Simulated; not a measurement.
**H-terminated Si(111) with 3 oxygen atoms in back bonds of a 2×2 cell: bands and core levels**

What would XPS and angle-resolved spectra of H-terminated Si(111) with 3 oxygen atoms in back bonds of a 2×2 cell look like?

Main program and level: unnamed code; DFT, PBE, plane-wave PAW, default files, scalar-relativistic.

## (1) Starting point

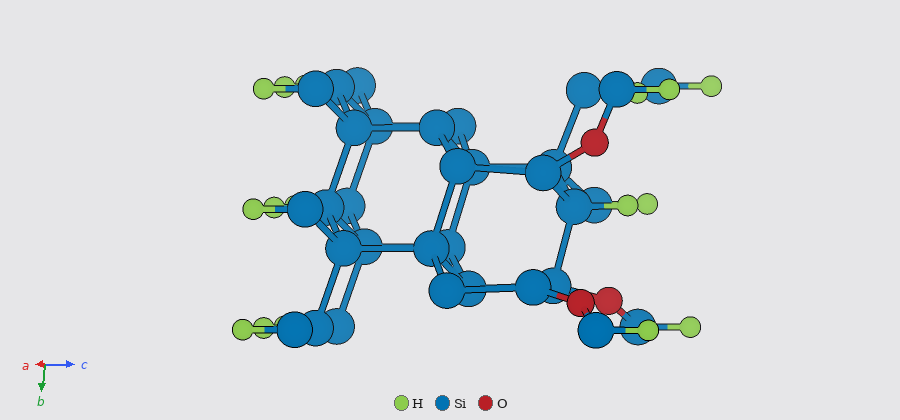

The starting structure, seen from the side, with the c axis across the page (hydrogen green, silicon blue, oxygen red). Some periodic images of atoms are drawn too.

The cell holds 35 atoms: 8 H, 24 Si and 3 O. Cell: a = 7.679 Å, b = 7.679 Å, c = 24.784 Å, α = 90.0°, β = 90.0°, γ = 60.0°. It derives from Si. How the cell was made: terminated face; group: H; share of top atoms: 0.25; rest: H; oxygen in back bonds: 3; lower face: H. Regions: ad, 7 atoms (4 H and 3 O); L1, 4 atoms (4 Si); L2, 4 atoms (4 Si); L3, 4 atoms (4 Si); mid, 4 atoms (4 Si); rest, 12 atoms (8 Si and 4 H). Vacuum lies along c.

## (2) Layer-resolved bands, DOS and potential

This is the main run. States are solved along the surface zone's path and weighed by where they lie along the normal, since photoemission sees the top layers. The cell holds 4 small cells, so the bands are unfolded.

input.yaml

```yaml
crystal:
  lattice:
    - [7.6791796437, 0.0, 0.0]
    - [3.8395898218, 6.6503646517, 0.0]
    - [0.0, 0.0, 24.7837769138]
  atoms:
    - { symbol: H, position: [0.0, 0.0, 0.7425732406] }
    - { symbol: H, position: [0.4890101088, 0.0219797824, 0.6825574827] }
    - { symbol: H, position: [0.0219797824, 0.4890101088, 0.6825574827] }
    - { symbol: H, position: [0.4890101088, 0.4890101088, 0.6825574827] }
    - { symbol: Si, position: [0.0, 0.0, 0.6831088325] }
    - { symbol: O, position: [0.8885241368, 0.2229517264, 0.6579249871] }
    - { symbol: O, position: [0.8885241368, 0.8885241368, 0.6579249871] }
    - { symbol: O, position: [0.2229517264, 0.8885241368, 0.6579249871] }
    - { symbol: Si, position: [0.4944041154, 0.0111917692, 0.6221417328] }
    - { symbol: Si, position: [0.0111917692, 0.4944041154, 0.6221417328] }
    - { symbol: Si, position: [0.4944041154, 0.4944041154, 0.6221417328] }
    - { symbol: Si, position: [0.8250182955, 0.349963409, 0.599403937] }
    - { symbol: Si, position: [0.3333333333, 0.3333333333, 0.5877055722] }
    - { symbol: Si, position: [0.8250182955, 0.8250182955, 0.599403937] }
    - { symbol: Si, position: [0.349963409, 0.8250182955, 0.599403937] }
    - { symbol: Si, position: [0.838473632, 0.3230527359, 0.5024622217] }
    - { symbol: Si, position: [0.3333333333, 0.3333333333, 0.4948936811] }
    - { symbol: Si, position: [0.838473632, 0.838473632, 0.5024622217] }
    - { symbol: Si, position: [0.3230527359, 0.838473632, 0.5024622217] }
    - { symbol: Si, position: [0.1654037751, 0.1654037751, 0.4670663698] }
    - { symbol: Si, position: [0.6691924499, 0.1654037751, 0.4670663698] }
    - { symbol: Si, position: [0.1654037751, 0.6691924499, 0.4670663698] }
    - { symbol: Si, position: [0.6666666667, 0.6666666667, 0.4726268386] }
    - { symbol: Si, position: [0.1666666667, 0.1666666667, 0.37297596] }
    - { symbol: Si, position: [0.6666666667, 0.1666666667, 0.37297596] }
    - { symbol: Si, position: [0.1666666667, 0.6666666667, 0.37297596] }
    - { symbol: Si, position: [0.6666666667, 0.6666666667, 0.37297596] }
    - { symbol: Si, position: [0.0, 0.0, 0.34135233] }
    - { symbol: Si, position: [0.5, 0.0, 0.34135233] }
    - { symbol: Si, position: [0.0, 0.5, 0.34135233] }
    - { symbol: Si, position: [0.5, 0.5, 0.34135233] }
    - { symbol: H, position: [0.0, 0.0, 0.282442826] }
    - { symbol: H, position: [0.5, 0.0, 0.282442826] }
    - { symbol: H, position: [0.0, 0.5, 0.282442826] }
    - { symbol: H, position: [0.5, 0.5, 0.282442826] }
kpoints:
  mp_grid: { grid: [3, 3, 1] }
scf:
  occupations: { method: fermi_dirac, width: 0.02 }
  n_extra_bands: 38
hamiltonian:
  xc: pbe
  pseudopotentials: { kind: paw }
output:
  forces: true
  write_potential: true
  volumetric_format: []
  efg: { contact_densities: true }
  dos:
    projected:
      site_lists:
        adsorbate: [0, 5, 6, 7, 1, 2, 3]
        layer_1: [4, 8, 9, 10]
        layer_2: [11, 12, 13, 14]
        layer_3: [15, 16, 17, 18]
        middle: [19, 20, 21, 22]
        other_layers: [23, 24, 25, 26, 27, 28, 29, 30, 31, 32, 33, 34]
    de: 0.05
    e_range: [-30, 12]
    method: { smearing: { sigma: 0.12, scheme: gaussian } }
  eigenstates:
    kpoints:
      - [0.33333333, -0.33333333, 0.0]
      - [0.25, -0.375, 0.0]
      - [0.16666667, -0.41666667, 0.0]
      - [0.08333333, -0.45833333, 0.0]
      - [0.0, 0.5, 0.0]
      - [-0.08333333, 0.45833333, 0.0]
      # [... 29 more points ...]
      - [0.25, 0.5, 0.0]
      - [0.29166667, -0.41666667, 0.0]
    e_range: [-8.0, 6.0]
    unfold:
      supercell_matrix: [[2, 0, 0], [0, 2, 0], [0, 0, 1]]
      layers:
        axis: 3
        edges: [0.121047, 0.390696, 0.390796, 0.610671, 0.610771, 0.903966]
efield:
  axis: 3
  dipole_correction: true
```

Launch:

```sh
> dft run input.yaml --threads 4 --pin off --max-ram 8192MiB --backend cpu --events-out ev --progress --plain --runs-dir out
```

Numbers of over 12 decimals in the logs are rounded to 6 here.

What it wrote:

```text
scf.n_extra_bands = 38 over 61 filled bands (N_el = 122.0): the run solves 99 bands
Engine: dft, x86_64-unknown-linux-gnu
Pseudopotentials: kind: paw
Pseudopotential: H, paw, valence charge 1, recommended cutoff 420 eV (normal), H.paw
Pseudopotential: Si, paw, valence charge 4, recommended cutoff 420 eV (normal), Si.paw
Pseudopotential: O, paw, valence charge 6, recommended cutoff 420 eV (normal), O.paw
Functional definition: PBE
  parameter kappa = 0.804
  parameter beta = 0.066725
  exchange = pbe_x(kappa = kappa, mu = beta*pi^2/3)
  correlation = pbe_c(beta = beta)
Crystal: 35 atoms, lattice volume = 1265.691 Å³
Basis set: ecut = 420 eV, 24701 PW (Γ), exchange–correlation on 108×108×360 points (8 copies of the dense FFT grid, shifted against one another)
Bands: 99, of which v1, the nominal top of the filled ones, is band 61 counted from 1 (60 counted from 0)
Symmetry: 6 space group operations
Space group: P3m1 (ITA 156), of the structure as read, at distance tolerance 1.1e-4 Å
k-points: 3 of 9 (time reversal used)
Non-local potential: H, projectors of the file, l = 0: 2, l = 1: 1
Non-local potential: Si, projectors of the file, l = 0: 2, l = 1: 2, l = 2: 2
Non-local potential: O, projectors of the file, l = 0: 2, l = 1: 2, l = 2: 1
PAW form: soft (Blöchl's): semilocal exchange-correlation on the pseudo side does not see the compensation charge
PAW one-centre angular grid: H, 110 points (default); XC on 64 Gauss nodes
PAW one-centre angular grid: Si, 110 points (default); XC on 64 Gauss nodes
PAW one-centre angular grid: O, 110 points (default); XC on 64 Gauss nodes
Initial density: superposition of atomic densities (neutral atoms: chi_scale 0, normalization atom), corrected by the library's trained network
Initial wavefunctions: pseudopotential atomic-orbital guess
Functional: x = pbe(κ = 0.804, μ = 0.219515), c = pbe(β = 0.066725)
SCF iter   1: F=—  HF=-17088.409876 eV  |F-HF|=—  |Δ(HF+E_count)|=         —  Δρ=2.53e-3  dr2=4.49e-1  ethr=1.77e-3  p=-0.060 e·Å  D=-8.62e-3 V/Å  ΔV_dip=0.21 eV  dr2_dipole=2.32e-3  V_vac-E_F(+/−)=4.16/3.95 eV  ⟨swp⟩=8.3  Hψ=1641  notcnv=0  defer=39
efield: sawtooth ramp at fractional position 0.9625 (placed from the atoms, in the widest stretch of the axis that holds none; the zero of the levels goes with the place), width 0.1000; the density the first Hamiltonian is built on has a dipole p = -0.060 e·Å; the dipole correction subtracts the counter field D = -8.62e-3 V/Å, which shifts the + side's vacuum level by +0.21 eV against the − side's; the planar-averaged density in the ramp window peaks in size at 1.5e-5 e/Å³
preconditioner: auto → Resta (q_TF=auto, 1.847 Å⁻¹)  ε∞=2.7  [insulator: Δε(μ)=1.069 eV  Ē_g=8.718 eV  σ=0.020 eV  W_gap=1.00  n_scr=134 (ndim 8)  ℏωp=11.2 eV  f_vac=0.515  D(μ)=0.00/eV (n_scr^D=0)  ε∞_Penn≈2.7  vacuum switching on, ρ_ref=5.5e-3 e/Å³]
SCF iter   2: F=—  HF=-17088.344533 eV  |F-HF|=—  |Δ(HF+E_count)|=   6.53e-2  Δρ=1.35e-3  dr2=5.20e-2  ethr=3.68e-4  p=-0.089 e·Å  D=-1.27e-2 V/Å  ΔV_dip=0.32 eV  dr2_dipole=1.86e-3  V_vac-E_F(+/−)=4.54/4.22 eV  ⟨swp⟩=3.3  Hψ=452  notcnv=0  defer=93
SCF iter   3: F=—  HF=-17088.339703 eV  |F-HF|=—  |Δ(HF+E_count)|=   4.83e-3  Δρ=6.34e-4  dr2=7.25e-3  ethr=4.26e-5  p=-0.064 e·Å  D=-9.09e-3 V/Å  ΔV_dip=0.23 eV  dr2_dipole=1.03e-3  V_vac-E_F(+/−)=4.43/4.21 eV  ⟨swp⟩=3.3  Hψ=352  notcnv=0  defer=93
SCF iter   4: F=—  HF=-17088.341671 eV  |F-HF|=—  |Δ(HF+E_count)|=   1.97e-3  Δρ=3.15e-4  dr2=6.09e-3  ethr=5.95e-6  p=-0.089 e·Å  D=-1.28e-2 V/Å  ΔV_dip=0.32 eV  dr2_dipole=2.55e-3  V_vac-E_F(+/−)=4.49/4.17 eV  ⟨swp⟩=2.0  Hψ=365  notcnv=0  defer=93
SCF iter   5: F=—  HF=-17088.341484 eV  |F-HF|=—  |Δ(HF+E_count)|=   1.86e-4  Δρ=1.07e-4  dr2=1.66e-4  ethr=4.99e-6  p=-0.070 e·Å  D=-9.95e-3 V/Å  ΔV_dip=0.25 eV  dr2_dipole=3.56e-6  V_vac-E_F(+/−)=4.47/4.22 eV  ⟨swp⟩=1.7  Hψ=296  notcnv=0  defer=93
SCF iter   6: F=—  HF=-17088.341624 eV  |F-HF|=—  |Δ(HF+E_count)|=   1.40e-4  Δρ=4.80e-5  dr2=2.99e-5  ethr=1.36e-7  p=-0.070 e·Å  D=-9.99e-3 V/Å  ΔV_dip=0.25 eV  dr2_dipole=2.84e-7  V_vac-E_F(+/−)=4.47/4.22 eV  ⟨swp⟩=2.0  Hψ=463  notcnv=0  defer=93
SCF iter   7: F=—  HF=-17088.341545 eV  |F-HF|=—  |Δ(HF+E_count)|=   7.89e-5  Δρ=1.64e-5  dr2=3.89e-6  ethr=2.45e-8  p=-0.070 e·Å  D=-9.94e-3 V/Å  ΔV_dip=0.25 eV  dr2_dipole=1.78e-9  V_vac-E_F(+/−)=4.47/4.22 eV  ⟨swp⟩=2.0  Hψ=384  notcnv=0  defer=93
SCF iter   8: F=—  HF=-17088.341549 eV  |F-HF|=—  |Δ(HF+E_count)|=   3.18e-6  Δρ=4.32e-6  dr2=3.36e-7  ethr=3.18e-9  p=-0.069 e·Å  D=-9.93e-3 V/Å  ΔV_dip=0.25 eV  dr2_dipole=3.92e-10  V_vac-E_F(+/−)=4.47/4.22 eV  ⟨swp⟩=2.0  Hψ=387  notcnv=0  defer=93
SCF iter   9: F=-17088.341549 eV  HF=-17088.341549 eV  |F-HF|=3.40e-8  |Δ(HF+E_count)|=   3.75e-7  Δρ=1.43e-6  dr2=3.32e-8  ethr=8.20e-11  p=-0.069 e·Å  D=-9.93e-3 V/Å  ΔV_dip=0.25 eV  dr2_dipole=6.97e-10  V_vac-E_F(+/−)=4.47/4.22 eV  ⟨swp⟩=25.7  Hψ=3220  notcnv=0
SCF 1 converged in 9 iterations: F = -17088.341549 eV  dr2 = 3.32e-8
  greatest PAW one-centre occupation: 0.868 electrons in one spin orbital (limit 2), on the O atom at site 7 (counted from 0), in its partial waves of l = 0
NSCF: frozen V_eff on 37 k-points
efield: sawtooth ramp at fractional position 0.9625 (kept from the solve that this one continues, or follows in the run), width 0.1000; the density the first Hamiltonian is built on has a dipole p = -0.069 e·Å; the dipole correction subtracts the counter field D = -9.93e-3 V/Å, which shifts the + side's vacuum level by +0.25 eV against the − side's; the planar-averaged density in the ramp window peaks in size at 1.9e-6 e/Å³
WARN: The output density's exchange-correlation potential varies sharply where the density is thin. Do not read a vacuum level from v_tot or v_xc, or from such a field of the output density. On a cell that repeats whose density bears no net charge and no dipole along the vacuum's axis use v_es (v_loc + v_h of the components); under efield.dipole_correction with no amplitude use v_es + v_field, which holds any externa [...]
SCF converged after 9 iterations
Free energy (F): -17088.341549 eV
Harris-Foulkes:  -17088.341549 eV  (|F-HF|=3.40e-8)
Internal energy: -17088.341549 eV  (E = F + TS)
E sigma→0 (E₀):  -17088.341549 eV
Fermi energy:    0.068519 eV
Dipole field:    D = -0.009918 V/Å  (p = -0.069376 e·Å, saw-weighted, corrected)
Work function:   Φ+ = 4.4685 eV   Φ− = 4.2227 eV
Levels:          The Fermi level and band energies are counted from a zero that moves with the ramp; work functions are not
--- Per-component energies (eV) ---
[...]
atom   4  H     -0.00216324    -0.00124895    -0.00528249
  atom   5  Si    -0.00000000    -0.00000000    -0.01669532
  atom   6  O      0.00000000    -0.00326806     0.00563808
  atom   7  O      0.00283023     0.00163403     0.00563808
  atom   8  O     -0.00283023     0.00163403     0.00563808
  atom   9  Si    -0.00000000     0.00217283     0.00640795
  atom  10  Si     0.00188172    -0.00108641     0.00640795
  atom  11  Si    -0.00188172    -0.00108641     0.00640795
  atom  12  Si    -0.00000000     0.00269775    -0.00199580
  atom  13  Si     0.00000000     0.00000000    -0.00171112
  atom  14  Si    -0.00233632    -0.00134888    -0.00199580
  atom  15  Si     0.00233632    -0.00134888    -0.00199580
  atom  16  Si    -0.00000000     0.00245152     0.00153728
  atom  17  Si    -0.00000000    -0.00000000     0.00488122
  atom  18  Si    -0.00212308    -0.00122576     0.00153728
  atom  19  Si     0.00212308    -0.00122576     0.00153728
  atom  20  Si     0.00325452     0.00187900    -0.00009275
  atom  21  Si    -0.00325452     0.00187900    -0.00009275
  atom  22  Si     0.00000000    -0.00375799    -0.00009275
  atom  23  Si     0.00000000     0.00000000    -0.00120432
  atom  24  Si    -0.10778838    -0.06223165    -0.29672166
  atom  25  Si     0.10778838    -0.06223165    -0.29672166
  atom  26  Si    -0.00000000     0.12446330    -0.29672166
  atom  27  Si     0.00000000    -0.00000000     0.53493352
  atom  28  Si     0.00000000     0.00000000     0.72947559
  atom  29  Si    -0.00000000     0.08799828     0.90817883
  atom  30  Si     0.07620874    -0.04399914     0.90817883
  atom  31  Si    -0.07620874    -0.04399914     0.90817883
  atom  32  H     -0.00000000     0.00000000    -0.78764941
  atom  33  H      0.00000000    -0.04365834    -0.77351742
  atom  34  H     -0.03780923     0.02182917    -0.77351742
  atom  35  H      0.03780923     0.02182917    -0.77351742
  max |Σ_I F_I| component: 5.32e-5 eV/Å
--- PAW observables at the nuclei: V_zz in 10²¹ V/m², potentials from the cell's mean, atoms counted from 1 ---
  atom   1  H  V_zz =    +1.408630   η = 0.0000   by run symmetry: allowed
            electrostatic potential = -34.916211 V   contact ρ = 3.034870 e/Å³
  atom   2  H  V_zz =    +1.325838   η = 0.0030   by run symmetry: allowed
            electrostatic potential = -34.998986 V   contact ρ = 2.925000 e/Å³
  atom   3  H  V_zz =    +1.325838   η = 0.0030   by run symmetry: allowed
            electrostatic potential = -34.998986 V   contact ρ = 2.925000 e/Å³
  atom   4  H  V_zz =    +1.325838   η = 0.0030   by run symmetry: allowed
            electrostatic potential = -34.998986 V   contact ρ = 2.925000 e/Å³
  atom   5  Si V_zz =    -4.144187   η = 0.0000   by run symmetry: allowed
            electrostatic potential = -1350.302016 V   contact ρ = 12804.511058 e/Å³
  atom   6  O  V_zz =    +8.797843   η = 0.5671   by run symmetry: allowed
            electrostatic potential = -613.869773 V   contact ρ = 2155.566789 e/Å³
  atom   7  O  V_zz =    +8.797843   η = 0.5671   by run symmetry: allowed
            electrostatic potential = -613.869773 V   contact ρ = 2155.566789 e/Å³
  atom   8  O  V_zz =    +8.797843   η = 0.5671   by run symmetry: allowed
            electrostatic potential = -613.869773 V   contact ρ = 2155.566789 e/Å³
  atom   9  Si V_zz =    -0.710567   η = 0.7364   by run symmetry: allowed
            electrostatic potential = -1352.106233 V   contact ρ = 12809.939018 e/Å³
  atom  10  Si V_zz =    -0.710567   η = 0.7364   by run symmetry: allowed
            electrostatic potential = -1352.106233 V   contact ρ = 12809.939018 e/Å³
  atom  11  Si V_zz =    -0.710567   η = 0.7364   by run symmetry: allowed
            electrostatic potential = -1352.106233 V   contact ρ = 12809.939018 e/Å³
  atom  12  Si V_zz =    +5.830667   η = 0.7460   by run symmetry: allowed
            electrostatic potential = -1350.813431 V   contact ρ = 12810.196252 e/Å³
  atom  13  Si V_zz =    -0.851558   η = 0.0000   by run symmetry: allowed
            electrostatic potential = -1351.634868 V   contact ρ = 12809.809176 e/Å³
  atom  14  Si V_zz =    +5.830667   η = 0.7460   by run symmetry: allowed
            electrostatic potential = -1350.813431 V   contact ρ = 12810.196251 e/Å³
  atom  15  Si V_zz =    +5.830667   η = 0.7460   by run symmetry: allowed
            electrostatic potential = -1350.813431 V   contact ρ = 12810.196251 e/Å³
  atom  16  Si V_zz =    +1.209056   η = 0.0472   by run symmetry: allowed
            electrostatic potential = -1351.238885 V   contact ρ = 12811.319456 e/Å³
  atom  17  Si V_zz =    -0.188348   η = 0.0000   by run symmetry: allowed
            electrostatic potential = -1351.457709 V   contact ρ = 12810.185269 e/Å³
  atom  18  Si V_zz =    +1.209056   η = 0.0472   by run symmetry: allowed
            electrostatic potential = -1351.238885 V   contact ρ = 12811.319456 e/Å³
  atom  19  Si V_zz =    +1.209056   η = 0.0472   by run symmetry: allowed
            electrostatic potential = -1351.238885 V   contact ρ = 12811.319456 e/Å³
  atom  20  Si V_zz =    -0.128421   η = 0.6153   by run symmetry: allowed
            electrostatic potential = -1351.355689 V   contact ρ = 12810.305478 e/Å³
  atom  21  Si V_zz =    -0.128421   η = 0.6153   by run symmetry: allowed
            electrostatic potential = -1351.355689 V   contact ρ = 12810.305478 e/Å³
  atom  22  Si V_zz =    -0.128421   η = 0.6153   by run symmetry: allowed
            electrostatic potential = -1351.355689 V   contact ρ = 12810.305478 e/Å³
  atom  23  Si V_zz =    +1.019748   η = 0.0000   by run symmetry: allowed
            electrostatic potential = -1350.761053 V   contact ρ = 12811.202245 e/Å³
  atom  24  Si V_zz =    -0.224576   η = 0.4372   by run symmetry: allowed
            electrostatic potential = -1351.440434 V   contact ρ = 12810.096529 e/Å³
  atom  25  Si V_zz =    -0.224576   η = 0.4372   by run symmetry: allowed
            electrostatic potential = -1351.440434 V   contact ρ = 12810.096529 e/Å³
  atom  26  Si V_zz =    -0.224576   η = 0.4372   by run symmetry: allowed
            electrostatic potential = -1351.440434 V   contact ρ = 12810.096529 e/Å³
  atom  27  Si V_zz =    +2.425053   η = 0.0000   by run symmetry: allowed
            electrostatic potential = -1351.066539 V   contact ρ = 12810.593294 e/Å³
  atom  28  Si V_zz =    -1.788635   η = 0.0000   by run symmetry: allowed
            electrostatic potential = -1351.522418 V   contact ρ = 12809.562571 e/Å³
  atom  29  Si V_zz =    -1.838154   η = 0.1603   by run symmetry: allowed
            electrostatic potential = -1351.420898 V   contact ρ = 12809.590880 e/Å³
  atom  30  Si V_zz =    -1.838154   η = 0.1603   by run symmetry: allowed
            electrostatic potential = -1351.420898 V   contact ρ = 12809.590880 e/Å³
  atom  31  Si V_zz =    -1.838154   η = 0.1603   by run symmetry: allowed
            electrostatic potential = -1351.420898 V   contact ρ = 12809.590880 e/Å³
  atom  32  H  V_zz =    +1.590274   η = 0.0000   by run symmetry: allowed
            electrostatic potential = -34.718874 V   contact ρ = 3.008097 e/Å³
  atom  33  H  V_zz =    +1.587228   η = 0.0026   by run symmetry: allowed
            electrostatic potential = -34.576544 V   contact ρ = 3.001043 e/Å³
  atom  34  H  V_zz =    +1.587228   η = 0.0026   by run symmetry: allowed
            electrostatic potential = -34.576544 V   contact ρ = 3.001043 e/Å³
  atom  35  H  V_zz =    +1.587228   η = 0.0026   by run symmetry: allowed
            electrostatic potential = -34.576544 V   contact ρ = 3.001043 e/Å³
--- Band table (eV) ---
  k-point 0: bands = [... 57 lower, -0.8408, -0.7752, -0.4809, -0.4809, 0.6043, 0.6902, 0.9176, 0.9176, ... 34 higher]
  k-point 1: bands = [... 57 lower, -1.2563, -1.1767, -1.0741, -0.7887, 0.8284, 1.0725, 1.3596, 1.7765, ... 34 higher]
  k-point 2: bands = [... 57 lower, -1.7413, -1.4727, -1.2943, -1.1437, 1.3544, 1.4052, 1.7019, 2.3174, ... 34 higher]
```

Run time: 2.7 min. Hardware: 4 threads of Intel Xeon at 2.80GHz (Skylake/Cascade Lake), shared host; peak memory 4.9 GiB; 11 min of CPU time.

The column dr2 measures how far the density is from self-consistency, as an energy; F and HF (Harris–Foulkes) agree once it is small.

Numbers from this step:

| Property | Result |
| --- | --- |
| free energy | -17088.3415 eV |
| Fermi energy | 0.06852 eV |
| symmetry operations | 6 |
| gap on the k-mesh | 1.085 eV |
| zero of energy | valence-band maximum |
| share of occupied states in no projected shell | 0.0131 of the occupied states in the window |
| ionisation potential, upper face | 5.018 eV |
| upper vacuum level less the lowest empty level (Kohn–Sham affinity) | 3.933 eV |
| ionisation potential, lower face | 4.772 eV |

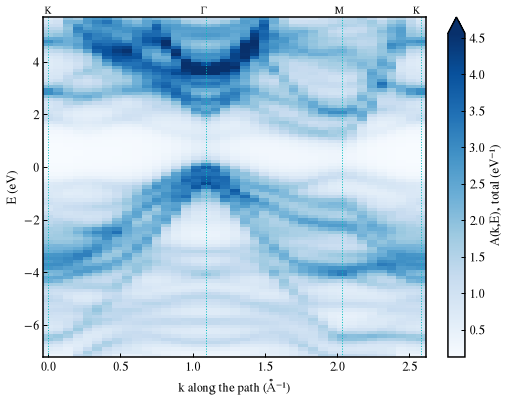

A(k,E), total over k along the path and E. Zero: valence-band maximum.

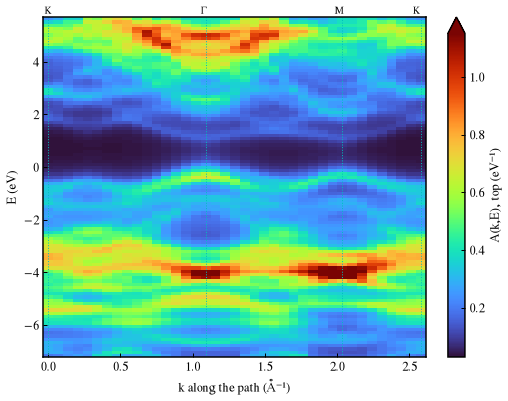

A(k,E), top over k along the path and E. Zero: valence-band maximum.

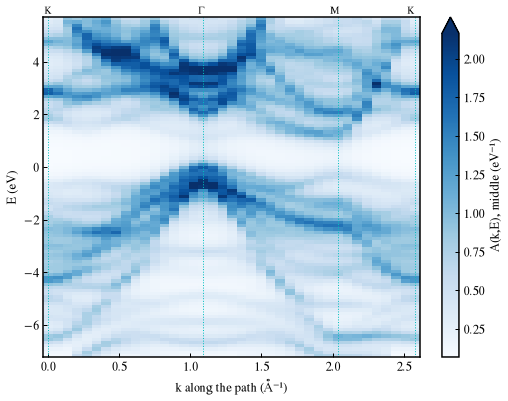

A(k,E), middle over k along the path and E. Zero: valence-band maximum.

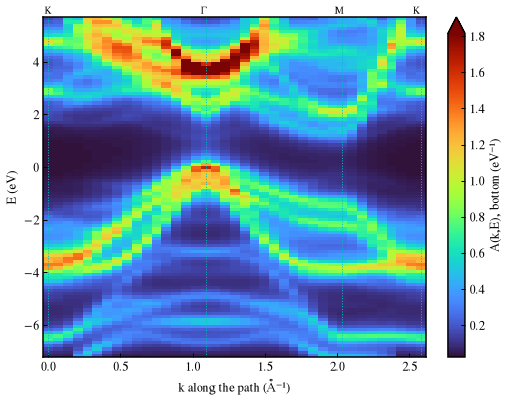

A(k,E), bottom over k along the path and E. Zero: valence-band maximum.

(Part 1 of 3 ends here.)

[Logs are printed without paths, hosts, clocks, repeated set-up lines and the standing remarks that a program may print on its own settings, such as how far it seeks lower states.]

[Hosts, paths, dates, database ids (printed as entryN), source tags and the programs' standing remarks are cut or masked in the printed files.]

[Maps of the electrostatic potential energy from the program leave out the sawtooth potential of an applied field or a dipole correction, so their vacuum need not be flat; work functions include it.]
